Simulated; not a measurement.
# 1T-PtS₂ 6 layers: how its atoms lie

1T-PtS₂ 6 layers; a = 3.576 Å in the plane. The picture shows the structure after relaxing cell and atoms with PBE with D3(BJ) dispersion.

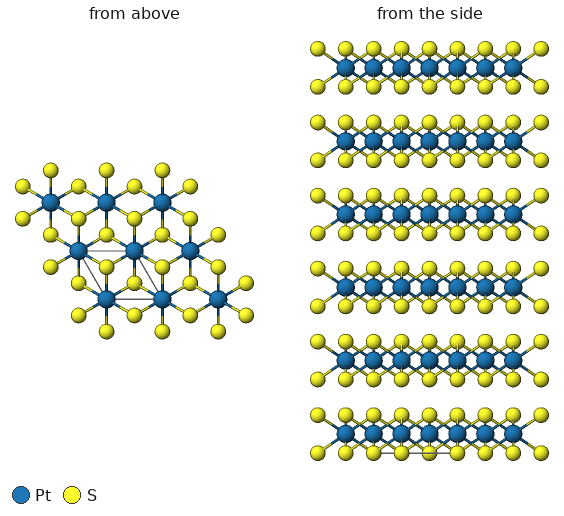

Six layers lie on one another. The gap between them, from the highest nuclei of one to the lowest of the next, measures 2.25, 2.26 or 2.28 Å, and no bonds cross it. The closest atoms on its two sides are 3.08 Å apart. Each Pt has six S neighbours, 2.39–2.40 Å away, at the corners of a distorted octahedron. Seen from above, the upper and lower neighbours of Pt show at different places, turned by about 60°, which tells the octahedron from a prism.

The run (cell relaxation, PBE-D3(BJ), PtS2, 18 atoms, k-mesh 12×12×1, cutoff 420 eV) took 10 min on 4 threads of Arm Neoverse V1, shared host.
